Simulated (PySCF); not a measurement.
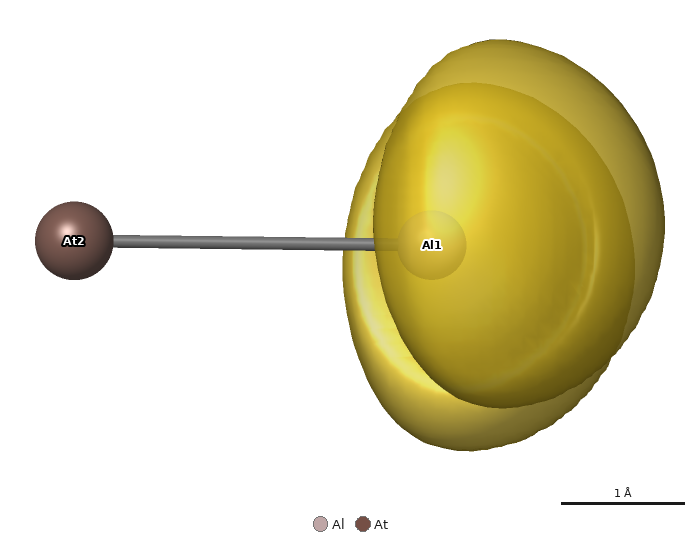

AlAt (charge −1, doublet). Isosurface of the electron localisation function at 0.9 (yellow), seen from one side. Core shells and regions of very low density are left out.

Core potentials replace the inner electrons of At.

All numbers below come from PBE0/def2-SVPD, non-relativistic Hamiltonian with scalar-relativistic core potentials where named, at a bond length of 2.923 Å (PySCF 2.14.0).

Describe the localisation domains.

The surface consists of two lobes on Al, pointing away from the bonds (non-bonding electrons). Profiles from the grid: Al–At (2.92 Å): the ELF peaks at about 0.65 in the valence shell of At, 1.4 Å from its nucleus, and is about 0.65 at the midpoint.
